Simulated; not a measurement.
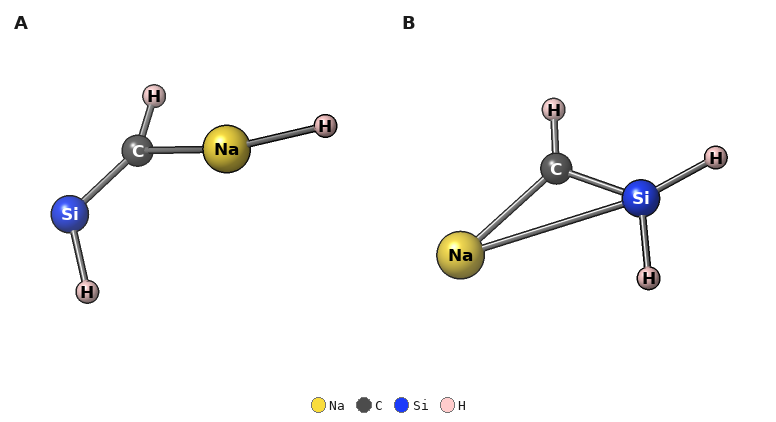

2 stationary structures of one formula. Geometries: PBE0-D4/def2-TZVP. Electronic energies: RHF-CCSD(T) (frozen core)/def2-TZVPP, without zero-point energy. No frequency run is at hand to confirm each as a minimum.

**Which structure is the most stable?**

B is lowest (Cs); A lies 66.3 kcal/mol above it (C1).

Give E(B) − E(A) in kcal/mol at these levels too: B3LYP-D4/def2-TZVPP; PBE0-D4/def2-TZVPP; RHF-CCSD(T) (frozen core)/def2-TZVPP; r2SCAN-D4/def2-TZVPP; ωB97M-V/def2-TZVPP; PBE-D4/def2-TZVPP; PBE0-D4/def2-TZVP.

```json
{"level": "B3LYP-D4/def2-TZVPP", "E(B) − E(A) (kcal/mol)": "−64.7"}
{"level": "PBE0-D4/def2-TZVPP", "E(B) − E(A) (kcal/mol)": "−70.0"}
{"level": "RHF-CCSD(T) (frozen core)/def2-TZVPP", "E(B) − E(A) (kcal/mol)": "−66.3"}
{"level": "r2SCAN-D4/def2-TZVPP", "E(B) − E(A) (kcal/mol)": "−64.8"}
{"level": "ωB97M-V/def2-TZVPP", "E(B) − E(A) (kcal/mol)": "−71.3"}
{"level": "PBE-D4/def2-TZVPP", "E(B) − E(A) (kcal/mol)": "−60.2"}
{"level": "PBE0-D4/def2-TZVP", "E(B) − E(A) (kcal/mol)": "−70.0"}
```

Timing: 14 timed runs behind this (inputs of 6 atoms) took 1.6 to 24 s of wall time each (median 4.9 s), on 2 threads of Arm Neoverse V2. Of these: PBE-D4/def2-TZVPP (2 runs), 1.6 to 1.8 s each; PBE0-D4/def2-TZVP, 24 s. The times give a sense of scale, and aren't a controlled comparison. The hosts were shared with other jobs. The program was a development build.
